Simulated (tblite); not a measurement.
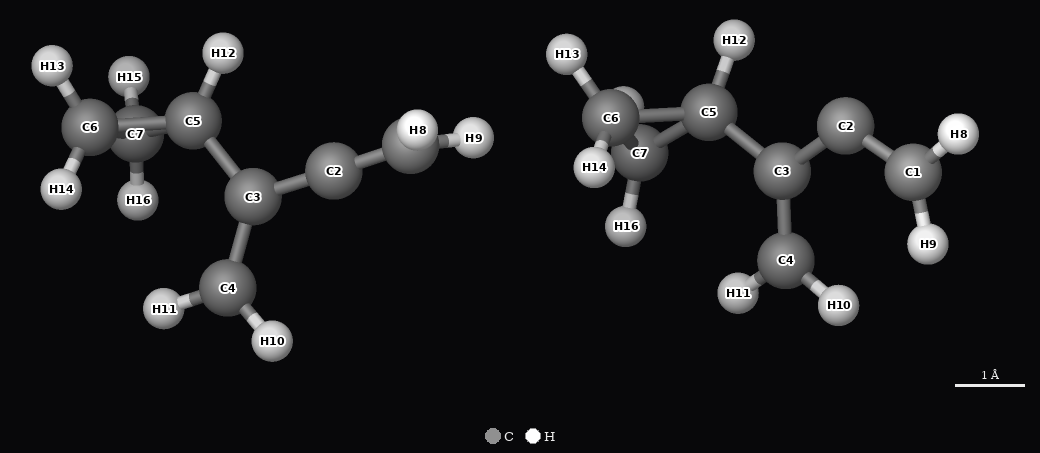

Two geometries of C7H9 (multiplicity 2), drawn at one scale. One is the start of a relaxation, the other its converged end. A ball-and-stick model, seen at a tilt.

Computed with GFN2-xTB geometry optimisation, gas phase in tblite 0.8.0. 

Which one is relaxed?

Answer. The left one is the relaxed one. Over 128 geometry steps the energy falls by 29.1 kcal/mol. The atom that moves furthest after the best rigid fit is H9 (1.95 Å). Largest moves by element: H 1.95 Å, C 0.75 Å. Some distances before and after: C2–C3 1.456 → 1.353 Å, C3–C4 1.331 → 1.379 Å, C5–H12 1.125 → 1.084 Å, C6–C7 1.533 → 1.494 Å. Among the angles between lasting bonds that change: C1–C2–C3 120.6° → 179.1°, C5–C7–H16 125.1° → 117.9°, C6–C7–H16 111.3° → 118.4°. Groups turn about C3–C5 by about 35°.

Time and hardware: the GFN2-xTB geometry optimisation behind this (16 atoms in its input) needed 0.72 s (wall time) on one thread of Arm Neoverse V1, with a peak memory of 0.17 GiB. The host was shared, so the time is rough.
